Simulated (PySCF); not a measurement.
# C6H6O2 (SMILES CC(=O)c1ccoc1): what the fields show

Input file:

```
{"job": {"kind": "nmr", "xc": "PBE0", "basis": "pcSseg-2"}, "charge": 0, "multiplicity": 1}
C     -2.135567    -0.050126    -0.441013
C     -1.087648     0.810146     0.209931
O     -1.357091     1.879745     0.710605
C      0.291488     0.295187     0.209959
C      0.815224    -0.925741    -0.330314
C      2.137921    -0.917761    -0.060203
O      2.476055     0.214093     0.609768
C      1.357631     0.933842     0.767308
H     -2.144319    -1.048537     0.004098
H     -1.910585    -0.172924    -1.504482
H     -3.111941     0.415520    -0.326095
H      0.275930    -1.698944    -0.853310
H      2.942855    -1.603918    -0.262500
H      1.444047     1.874081     1.285521
```

Command:

```sh
OMP_NUM_THREADS=1 python probes_run.py task.json out
```

Geometry: PBE0-D3(BJ)/def2-TZVP.

Level of theory: PBE0/pcSseg-2, SCF density, gas phase, non-relativistic in PySCF.

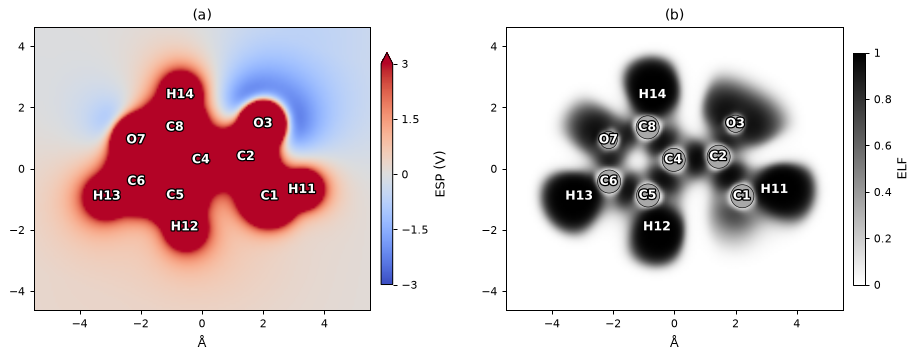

Figure 1. (a) electrostatic potential; (b) ELF on the plane of atoms C5, C6 and O7. Grey discs cover the atomic cores in the ELF map.

Interpret the plot.

The plane passes through C, O and H nuclei.
C–O (1.21 Å): the ELF peaks at about 0.85 between the atoms: a short, multiple covalent bond.
C–C (1.35 Å): the ELF peaks at about 0.95 between the atoms; localised, covalent bonding.
C–H (1.08 Å): the ELF climbs to about 1 towards the hydrogen, as it does in any bond to H: a covalent bond by its length.
C–O (1.34 Å): the ELF peaks at about 0.90 between the atoms: a shared but strongly polarised pair.
C–C (1.43 Å): the ELF peaks at about 0.95 between the atoms; localised, covalent bonding.
The ELF also peaks beside O7 and O3, away from the bonds: lone-pair regions.
In this plane, outside the dense part of the molecule, the potential is most negative (−2.2 V) near O3.

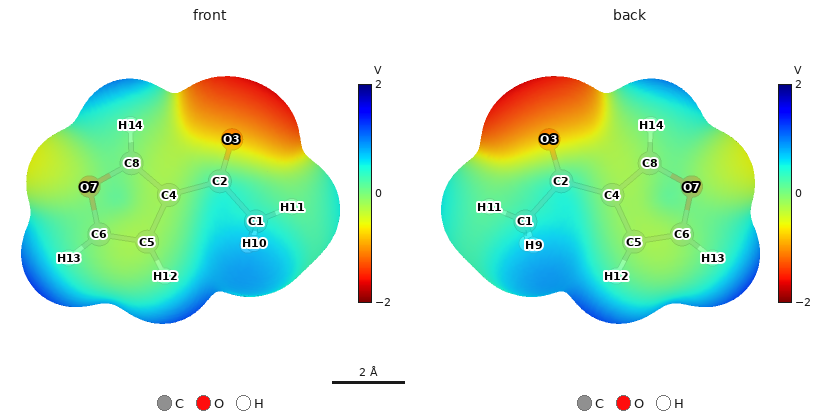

Figure 2. The electrostatic potential painted on the density surface at 0.001 e/bohr³, seen from the front and from behind; red is negative and blue positive.

Which sites attract a positive test charge, and which a negative one?

A positive charge is drawn to the negative regions and a negative charge to the positive ones. The most negative region (about −1.6 V, or −37 kcal/mol for a unit charge) lies over O3, the most positive (about +1.2 V, or +28 kcal/mol for a unit charge) over H12 and H13. O3 is a likely acceptor of a hydrogen bond.

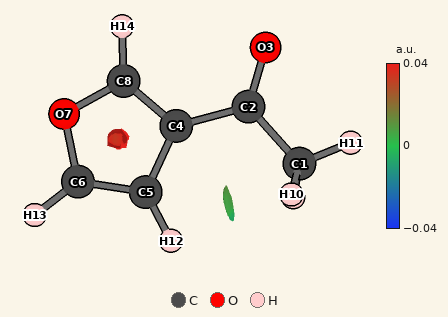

Figure 3. Non-covalent interaction (NCI) plot: the surface where the reduced density gradient is 0.6, for densities under 0.05 a.u., coloured by sign(λ₂)ρ; seen across its widest extent.

Which non-covalent interactions does the plot reveal?

- Between C1 and H9 on one side and C5 and H12 on the other: a weak contact (green)
- Inside the ring or cage of C4, C5, C6, O7 and C8: steric crowding (red) (×2)

The PBE0/pcSseg-2 NMR shielding run behind this (14 atoms in its input) took 95 s of wall time on one thread of Arm Neoverse V1, with a peak memory of 1.6 GiB. The host was shared, so the time is rough.
